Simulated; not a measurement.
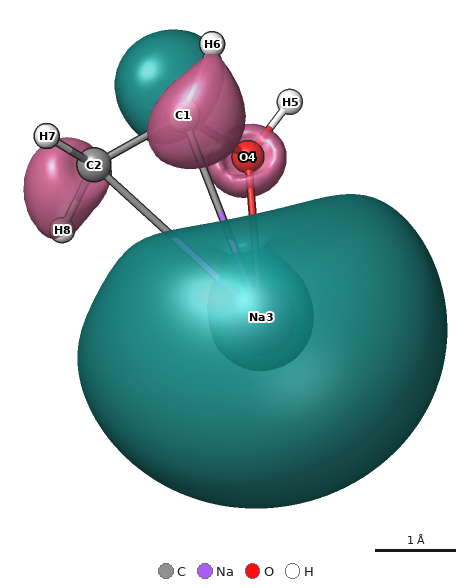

C₂H₄NaO (charge +1). One frontier orbital at ±0.08 Å⁻³ᐟ² (teal and pink are the two phases), seen at a tilt.

Geometry: B3LYP/6-31G*.

Computed with isolated molecule in a Gaussian basis; Kohn-Sham density functional theory, functional PBE0.

```yaml
atoms:
  - { symbol: C, position_ang: [1.9314, -0.5258, 1.1240] }
  - { symbol: C, position_ang: [0.7048, -0.7308, 0.6437] }
  - { symbol: Na, position_ang: [2.4281, 0.2561, -1.4591] }
  - { symbol: O, position_ang: [2.6587, 0.5968, 0.7348] }
  - { symbol: H, position_ang: [3.3149, 0.8446, 1.4073] }
  - { symbol: H, position_ang: [2.4574, -1.2202, 1.7746] }
  - { symbol: H, position_ang: [0.1734, -1.6454, 0.8793] }
  - { symbol: H, position_ang: [0.1639, 0.0355, 0.0892] }
```

Which orbital is it: HOMO or LUMO?

Answer. The LUMO, at −5.42 eV. Its weight (Hirshfeld) is mainly on Na3 (about 80 %).

Time and hardware: the run behind this (8 atoms in its input) needed 9.9 s of wall time on one thread of AMD EPYC (Zen 3). The host was shared, and the program was a development build.
